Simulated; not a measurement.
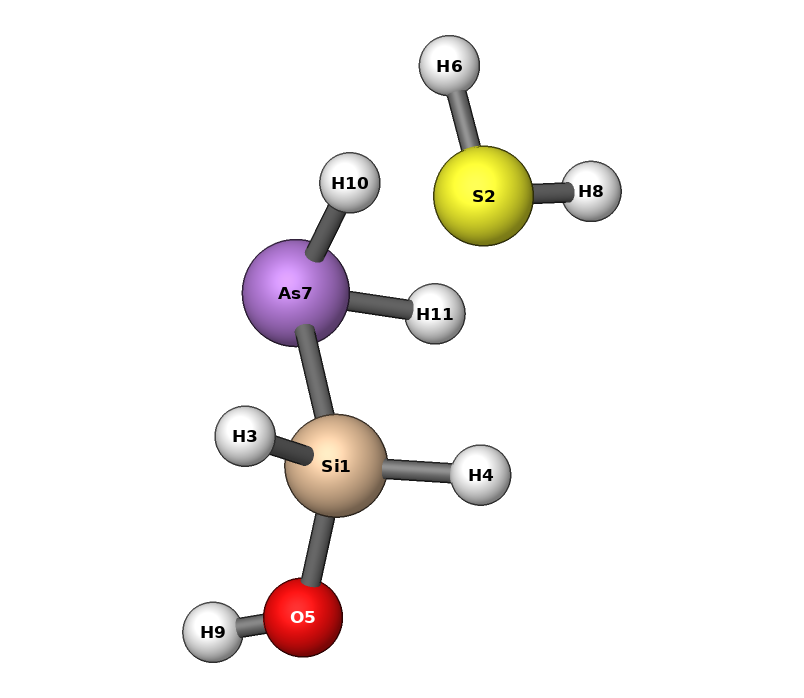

The questions are on Mulliken charges. The computed structure is the end point of a PBE0-D4/def2-TZVP optimisation. Method: RKS PBE0-D4/def2-TZVP.

List the Mulliken charges.

```
atom  value (e)
 Si1       0.34
  S2      −0.34
  H3      −0.04
  H4      −0.03
  O5      −0.52
  H6       0.17
 As7      −0.24
  H8       0.18
  H9       0.32
 H10       0.07
 H11       0.07
```

Mulliken values depend strongly on the basis set and can even reverse the polarity of a bond.

Cost: the PBE0-D4/def2-TZVP run behind this (11 atoms in its input) needed 3.5 min on 8 threads of Intel Xeon Platinum 8259CL. The host was shared with other jobs. The program was a development build.
